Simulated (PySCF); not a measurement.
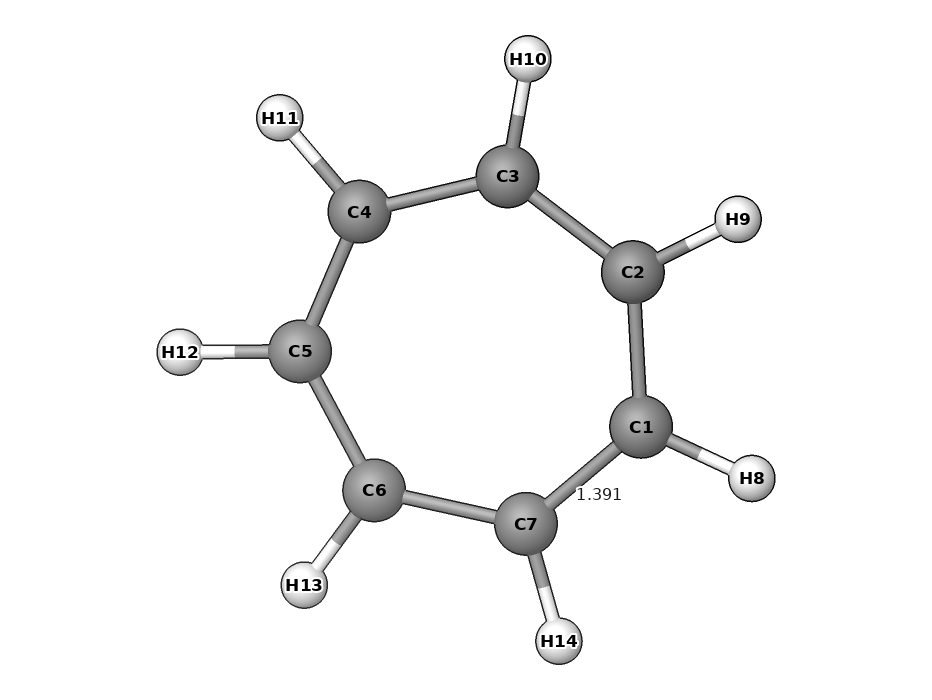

Bond lengths are marked in Å; every bond is drawn as one stick. Charge +1, singlet. The geometry was computed by an optimisation with GFN2-xTB. No frequency run is at hand to confirm it as a minimum.

**Which of the marked bonds are single, double, triple or aromatic?**

C1–C7 aromatic. This is one Lewis structure.

**Give the structure as SMILES.**

c1ccc[cH+]cc1

Run time: the TDDFT CAM-B3LYP/def2-SVPD run behind this (14 atoms in its input) took 26 s on one thread (processor not recorded).
